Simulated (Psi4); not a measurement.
# CH5Si (SMILES C[SiH2]): UBLYP/aug-cc-pVDZ

What is the vertical doublet–quartet gap of CH5Si at UBLYP/aug-cc-pVDZ? 

Program for the calculation: Psi4 1.11.

1 further run of the same task is left out (it didn't finish).

## 1. The system as given

The species is CH5Si (7 atoms), meant as a doublet with charge 0. SMILES: `C[SiH2]`. The shape is that of a PBE0-D4/def2-TZVP optimisation.

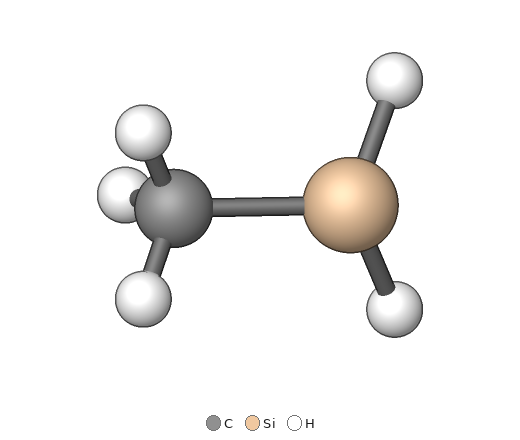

The structure, seen from a chosen angle (carbon grey, silicon light orange, hydrogen white).

## 2. A single-point energy at UBLYP/aug-cc-pVDZ

File ch5si.in:

```
memory 2.2 GB

molecule mol {
  0 2
  C     -0.23168042    -1.51782802     0.17990193
  Si     0.33296974     1.95548859     0.59337400
  H     -0.38701591    -1.99347209    -1.82660927
  H      1.32129651    -2.61405815     0.98171272
  H     -1.97873223    -2.09324963     1.11399355
  H     -1.79807441     3.48919032    -0.42651119
  H      2.74123672     2.77411795    -0.61605072
  units bohr
  symmetry c1
}

set globals {
  basis                aug-cc-pVDZ
  reference            uks
  puream               true
  e_convergence        1e-09
  d_convergence        1e-08
  scf_type             pk
  dft_radial_points    99
  dft_spherical_points 590
  maxiter              100
}

E, wfn = energy("blyp", return_wfn=True)
print_variables()
```

Started as:

```sh
$ psi4 -n 1 ch5si.in ch5si.out
```

ch5si.out:

```text
[...]
  Running in c1 symmetry.
[...]
  Nuclear repulsion =   55.683077169544077
[...]
  Multiplicity = 2
[...]
  Nalpha       = 13
  Nbeta        = 12
[...]
    Number of basis functions: 95
[...]
   @UKS iter   1:  -330.06119244663512   -6.89649e-02   9.56547e-03 ADIIS/DIIS
[...]
   @UKS iter  12:  -330.51397475458492   -2.55795e-12   3.51247e-09 DIIS
[...]
   @S^2 Observed:                7.515054537E-01
[...]
    Orbital Energies [Eh]
    ---------------------
    Alpha Occupied:
       1A    -65.497506     2A     -9.917701     3A     -5.063062
       4A     -3.485554     5A     -3.481109     6A     -3.480873
       7A     -0.636522     8A     -0.455188     9A     -0.369203
      10A     -0.367112    11A     -0.297403    12A     -0.292524
      13A     -0.169764
    Alpha Virtual:
      14A     -0.024153    15A     -0.003226    16A      0.012833
      17A      0.013722    18A      0.022567    19A      0.024955
      20A      0.043921    21A      0.045318    22A      0.055487
      23A      0.075818    24A      0.076070    25A      0.085376
[...]
  @UKS Final Energy:  -330.51397475458492
   => Energetics <=
    Nuclear Repulsion Energy =             55.6830771695440774
    One-Electron Energy =                -565.4876548430536332
    Two-Electron Energy =                 207.4068225143171844
    DFT Exchange-Correlation Energy =     -28.1162195953925149
    Empirical Dispersion Energy =           0.0000000000000000
    VV10 Nonlocal Energy =                  0.0000000000000000
    Total Energy =                       -330.5139747545849218
[...]
 Multipole Moments:
 ------------------------------------------------------------------------------------
     Multipole            Electronic (a.u.)      Nuclear  (a.u.)        Total (a.u.)
 ------------------------------------------------------------------------------------
 L = 1.  Multiply by 2.5417464519 to convert [e a0] to [Debye]
 Dipole X            :          0.3453739           -0.4025338           -0.0571600
 Dipole Y            :          1.8378416           -2.1903070           -0.3524654
 Dipole Z            :          1.3299065           -1.3721925           -0.0422860
 Magnitude           :                                                    0.3595653
[...]
```

Wall time 42 s (1 thread of Intel Xeon Platinum 8259CL at 2.50GHz (Skylake/Cascade Lake), shared host); peak memory 1 GiB.

## 3. The quartet, same level

File calc.dat:

```
memory 2200 mb

molecule molecule1 {
  0 4
  C
  Si 1 r2
  H 1 r3 2 a3
  H 1 r4 3 a4 2 d4
  H 1 r5 4 a5 3 d5
  H 2 r6 1 a6 5 d6
  H 2 r7 6 a7 1 d7

  r2 = 1.87494
  r3 = 1.094317
  a3 = 110.52863
  r4 = 1.091743
  a4 = 108.14509
  d4 = -121.48438
  r5 = 1.091674
  a5 = 108.25734
  d5 = 116.95988
  r6 = 1.490529
  a6 = 111.77425
  d6 = -58.24645
  r7 = 1.490422
  a7 = 109.46142
  d7 = 124.39949
  symmetry c1
  no_reorient
  no_com
}

set basis aug-cc-pVDZ
set reference uks
set puream true
set e_convergence 1e-09
set d_convergence 1e-08
set scf_type pk
set dft_radial_points 99
set dft_spherical_points 590
set maxiter 100

energy("blyp")
```

Started as:

```sh
$ psi4 -n 1 calc.dat calc.out
```

calc.out:

```text
[...]
  Running in c1 symmetry.
[...]
  Nuclear repulsion =   55.683071782465383
[...]
  Multiplicity = 4
[...]
  Nalpha       = 14
  Nbeta        = 11
[...]
    Number of basis functions: 95
[...]
   @UKS iter   1:  -329.62693444015389    3.65293e-01   1.06510e-02 ADIIS/DIIS
[...]
   @UKS iter  23:  -330.24048269975754   -1.81899e-12   1.12553e-09 DIIS
[...]
   @S^2 Observed:                3.752288485E+00
[...]
    Orbital Energies [Eh]
    ---------------------
    Alpha Occupied:
       1A    -65.588363     2A    -10.013521     3A     -5.149569
       4A     -3.572694     5A     -3.570119     6A     -3.565837
       7A     -0.732330     8A     -0.535221     9A     -0.446337
      10A     -0.441724    11A     -0.398720    12A     -0.367478
      13A     -0.225203    14A     -0.066662
    Alpha Virtual:
      15A     -0.036645    16A     -0.020798    17A     -0.019500
      18A     -0.014808    19A     -0.013983    20A      0.013489
      21A      0.024407    22A      0.030411    23A      0.032240
      24A      0.034257    25A      0.041400    26A      0.061721
[...]
  @UKS Final Energy:  -330.24048269975754
   => Energetics <=
    Nuclear Repulsion Energy =             55.6830717824653831
    One-Electron Energy =                -563.3454634910681307
    Two-Electron Energy =                 205.4017085146606405
    DFT Exchange-Correlation Energy =     -27.9797995058154534
    Empirical Dispersion Energy =           0.0000000000000000
    VV10 Nonlocal Energy =                  0.0000000000000000
    Total Energy =                       -330.2404826997575356
[...]
 Multipole Moments:
 ------------------------------------------------------------------------------------
     Multipole            Electronic (a.u.)      Nuclear  (a.u.)        Total (a.u.)
 ------------------------------------------------------------------------------------
 L = 1.  Multiply by 2.5417464519 to convert [e a0] to [Debye]
 Dipole X            :          0.0014552           -0.0019663           -0.0005111
 Dipole Y            :         -1.0147157            1.1039403            0.0892246
 Dipole Z            :          2.8553201           -2.3714353            0.4838849
 Magnitude           :                                                    0.4920425
[...]
```

It took 74 s on 1 thread of Intel Xeon Platinum 8259CL at 2.50GHz (Skylake/Cascade Lake), shared host; peak memory 1 GiB.

## 4. What came out

Level: UBLYP/aug-cc-pVDZ.

| quantity | value |
| --- | --- |
| doublet: total energy | -330.51397 Eh |
| doublet: dipole moment | 0.91 D |
| doublet: HOMO energy (highest over α and β) | -4.62 eV |
| doublet: LUMO energy (lowest over α and β) | -3.12 eV |
| doublet: ⟨S²⟩ | 0.752 |
| quartet: total energy | -330.24048 Eh |
| quartet: dipole moment | 1.25 D |
| quartet: HOMO energy (highest over α and β) | -1.81 eV |
| quartet: ⟨S²⟩ | 3.752 |
| vertical energy of the quartet above the doublet | 7.442 eV |

**Reading.** At this shape the quartet lies 7.44 eV (172 kcal/mol) above the doublet.
